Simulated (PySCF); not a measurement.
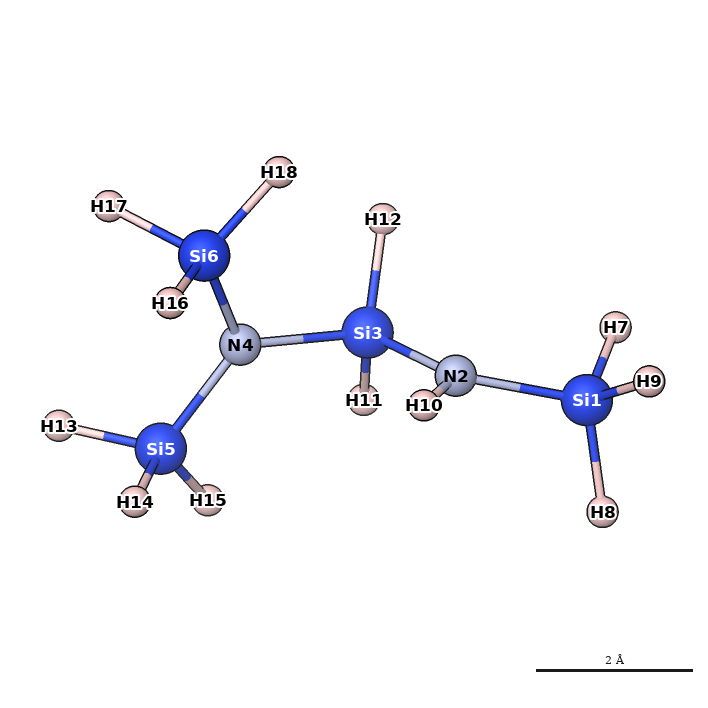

Geometry: a frame of a GFN2-xTB molecular-dynamics simulation, not a minimum.

Give the bond lengths. Leave out bonds to hydrogen.

```tsv
bond	length (Å)	order
Si1–N2	1.760	single
N2–Si3	1.771	single
Si3–N4	1.762	single
N4–Si5	1.731	single
N4–Si6	1.738	single
```

Run time: the PBE0/pcSseg-1 NMR shielding run behind this (18 atoms in its input) needed 82 s (wall time) on one thread (processor not recorded).
